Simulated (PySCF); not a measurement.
# Spin–spin coupling calculation of C7H6N2

C7H6N2 (4-aminobenzonitrile), computed with PBE0/cc-pVDZ indirect spin-spin coupling, non-relativistic, IEF-PCM benzene (PySCF 2.14.0).

The geometry comes from this level: GFN2-xTB. It belongs to a series of runs on one base structure; here: solvent benzene; PBE0/cc-pVDZ. Figures and captions count atoms from 1; the log counts them from 0 in places.

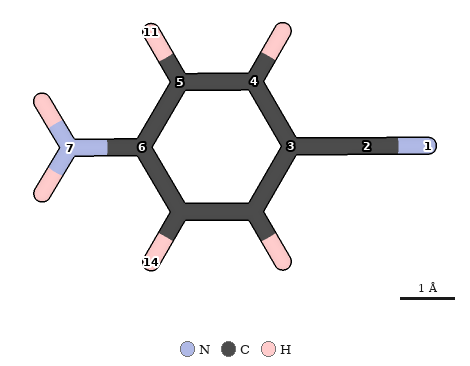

*The structure as given in the input (stick view, seen on its broad side; atoms are numbered from 1 in the order of the input).*

Bond lengths as drawn: C–C 1.38 to 1.41 Å, C–H 1.08 Å, C–N 1.15 to 1.37 Å and H–N 1.01 Å.

### Input file
```
{"job": {"kind": "j", "xc": "PBE0", "basis": "cc-pVDZ", "solvent": "benzene"}, "charge": 0, "multiplicity": 1}
N     -4.097557     0.071708    -0.402009
C     -2.954896     0.056044    -0.293495
C     -1.552180     0.037043    -0.160528
C     -0.915974     0.905170     0.730616
C      0.453426     0.881617     0.858649
C      1.227252    -0.005500     0.101562
N      2.593460     0.019568     0.180581
C      0.582327    -0.874339    -0.786227
C     -0.786767    -0.854008    -0.917401
H     -1.506973     1.591371     1.319510
H      0.944476     1.552239     1.548812
H      3.102187    -0.760229    -0.199186
H      3.013635     0.481072     0.968995
H      1.173334    -1.565487    -1.369838
H     -1.280163    -1.528280    -1.601951
```

The first line tells a small driver script what to run in PySCF; the rest is the geometry in Å.

Machine: 1 CPU thread, shared host.

Run as:
```bash
OMP_NUM_THREADS=1 python <driver script> task.json out
```

### Output
```
coarse grid: 13448 points
cycle   1  E = -379.3701479274  dE =  1.748e+00  |g| = 4.737e-01  |ddm| = 8.066e+00
cycle   2  E = -379.2900464624  dE =  8.010e-02  |g| = 7.849e-01  |ddm| = 1.986e+00
cycle   3  E = -379.4202259895  dE = -1.302e-01  |g| = 1.668e-01  |ddm| = 1.187e+00
cycle   4  E = -379.4267755597  dE = -6.550e-03  |g| = 3.820e-02  |ddm| = 2.852e-01
cycle   5  E = -379.4270735776  dE = -2.980e-04  |g| = 1.533e-02  |ddm| = 7.204e-02
cycle   6  E = -379.4271299379  dE = -5.636e-05  |g| = 4.186e-03  |ddm| = 2.868e-02
cycle   7  E = -379.4271350726  dE = -5.135e-06  |g| = 7.112e-04  |ddm| = 8.085e-03
final grid: 132672 points
cycle   8  E = -379.4406238284  dE = -3.258e-05  |g| = 7.484e-03  |ddm| = 7.546e-02
cycle   9  E = -379.4406226091  dE =  1.219e-06  |g| = 8.002e-03  |ddm| = 2.842e-02
cycle  10  E = -379.4406382598  dE = -1.565e-05  |g| = 1.249e-03  |ddm| = 1.417e-02
cycle  11  E = -379.4406386544  dE = -3.946e-07  |g| = 3.406e-04  |ddm| = 2.557e-03
cycle  12  E = -379.4406386779  dE = -2.346e-08  |g| = 1.168e-04  |ddm| = 5.483e-04
cycle  13  E = -379.4406386801  dE = -2.225e-09  |g| = 6.606e-05  |ddm| = 2.203e-04
cycle  14  E = -379.4406386811  dE = -1.029e-09  |g| = 1.191e-05  |ddm| = 9.969e-05
cycle  15  E = -379.4406386812  dE = -3.206e-11  |g| = 3.784e-06  |ddm| = 2.114e-05
```

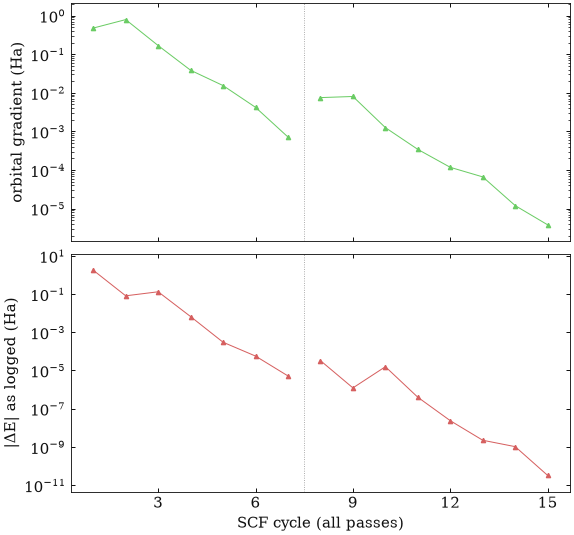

*Convergence of the self-consistent field: orbital gradient and size of the energy change against the SCF cycle. The dotted line marks the change from a coarse to the final integration grid.*

The first 7 cycles use a coarse grid, the final grid takes over at cycle 8, and the field converges after 15 cycles in all.

```
converged SCF energy = -379.4406386812

Indirect spin-spin couplings (Hz)
  i      j    bonds     total        FC       PSO       DSO        SD
  0 N    9 H    4      0.397     0.261     0.081     0.055         -
  0 N   10 H    5     -0.169    -0.174    -0.101     0.106         -
  0 N   13 H    5     -0.169    -0.174    -0.101     0.106         -
  0 N   14 H    4      0.398     0.261     0.083     0.055         -
  1 C    9 H    3      4.224     4.072    -0.048     0.200         -
  1 C   10 H    4      0.264     0.310     0.204    -0.250         -
  1 C   13 H    4      0.258     0.303     0.204    -0.250         -
  1 C   14 H    3      4.260     4.106    -0.050     0.203         -
  2 C    9 H    2     -1.396    -0.381    -0.819    -0.196         -
  2 C   10 H    3      5.949     6.239     0.138    -0.429         -
  2 C   11 H    5     -0.366    -0.246     0.153    -0.273         -
  2 C   12 H    5     -0.359    -0.239     0.153    -0.273         -
  2 C   13 H    3      5.943     6.233     0.138    -0.428         -
  2 C   14 H    2     -1.426    -0.409    -0.822    -0.194         -
  3 C    9 H    1    152.785   152.030    -0.216     0.971         -
  3 C   10 H    2     -1.988    -0.642    -1.048    -0.297         -
  3 C   11 H    4      0.889     1.016     0.274    -0.401         -
  3 C   13 H    4     -1.459    -1.307     0.271    -0.423         -
  3 C   14 H    3      4.465     4.768     0.181    -0.484         -
  4 C    9 H    2     -1.578    -0.304    -0.974    -0.300         -
  4 C   10 H    1    151.136   149.883     0.234     1.019         -
  4 C   11 H    3      4.831     5.146     0.287    -0.602         -
  4 C   12 H    3      1.054     1.382    -0.408     0.080         -
  4 C   13 H    3      3.414     3.616     0.287    -0.489         -
  4 C   14 H    4     -1.780    -1.617     0.257    -0.420         -
  5 C    9 H    3      5.906     6.137     0.187    -0.418         -
  5 C   10 H    2     -1.804    -0.703    -0.920    -0.180         -
  5 C   11 H    2      1.283     2.304    -0.540    -0.481         -
  5 C   12 H    2      1.297     2.316    -0.536    -0.483         -
  5 C   13 H    2     -1.796    -0.694    -0.921    -0.180         -
  5 C   14 H    3      5.921     6.152     0.187    -0.419         -
  6 N    9 H    4     -0.335    -0.342    -0.126     0.134         -
  6 N   10 H    3     -1.160    -1.240     0.088    -0.008         -
  6 N   11 H    1    -86.796   -84.332    -2.142    -0.322         -
  6 N   12 H    1    -86.813   -84.351    -2.140    -0.322         -
  6 N   13 H    3     -1.162    -1.241     0.088    -0.008         -
  6 N   14 H    4     -0.335    -0.343    -0.126     0.134         -
  7 C    9 H    4     -1.783    -1.620     0.257    -0.420         -
  7 C   10 H    3      3.428     3.630     0.287    -0.489         -
  7 C   11 H    3      1.062     1.389    -0.410     0.083         -
  7 C   12 H    3      4.831     5.145     0.288    -0.602         -
  7 C   13 H    1    151.253   150.001     0.233     1.019         -
  7 C   14 H    2     -1.578    -0.305    -0.972    -0.300         -
  8 C    9 H    3      4.465     4.767     0.181    -0.484         -
  8 C   10 H    4     -1.457    -1.304     0.270    -0.423         -
  8 C   12 H    4      0.886     1.013     0.274    -0.401         -
  8 C   13 H    2     -1.965    -0.620    -1.047    -0.298         -
  8 C   14 H    1    152.673   151.917    -0.216     0.972         -
  9 H   10 H    3      5.741     5.903     0.106    -0.268         -
  9 H   12 H    5     -0.227     0.038     0.623    -0.888         -
  9 H   14 H    4      0.446     1.098     1.260    -1.911         -
 10 H   11 H    4     -0.633     0.077     1.469    -2.179         -
 10 H   12 H    4      0.583    -0.000    -1.166     1.750         -
 10 H   13 H    4      0.864     1.539     1.283    -1.958         -
 11 H   12 H    2     -1.732    -0.965     4.806    -5.573         -
 11 H   13 H    4      0.589     0.000    -1.178     1.767         -
 11 H   14 H    5     -0.227     0.038     0.623    -0.888         -
 12 H   13 H    4     -0.634     0.075     1.468    -2.177         -
 13 H   14 H    3      5.735     5.898     0.110    -0.273         -
```

### Key numbers

```csv
quantity,value
outcome,converged
total energy,−379.440639 hartree
HOMO,−6.16 eV
LUMO,−0.66 eV
dipole moment,8.03 D
wall time,21 s
peak memory,0.91 GiB
```

### Notes

Settings chosen away from the usual ones: solvent benzene; PBE0/cc-pVDZ.

Hardware used: one thread of Arm Neoverse V1. The machine was shared with other jobs.
